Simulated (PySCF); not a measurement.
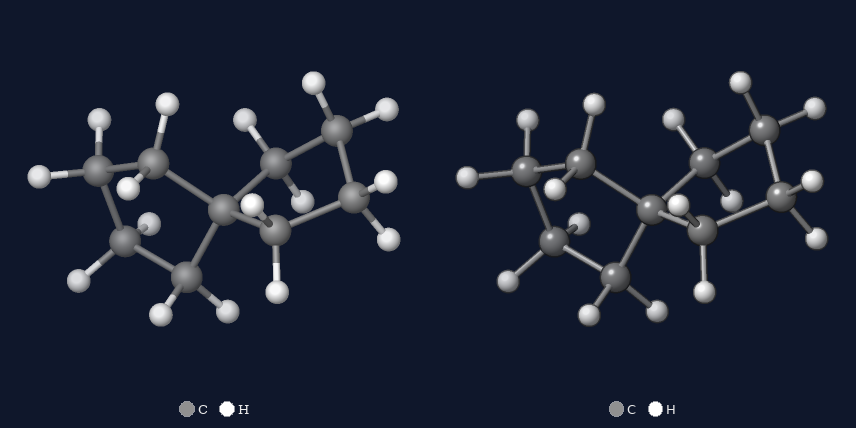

Two views of one molecule.

Computed geometry: PBE0-D3(BJ)/def2-SVP optimisation. No frequency run is at hand to confirm it as a minimum.

### Give the formula.

C9H16, 25 atoms: 9 carbon and 16 hydrogen.

### Give a SMILES string for it.

C1CCC2(C1)CCCC2

Run time: the PBE0-D3(BJ)/def2-SVP geometry optimisation behind this (25 atoms in its input) took 2.5 min on one thread of Intel Xeon Platinum 8488C, with a peak memory of 0.83 GiB. The host was shared with other jobs.
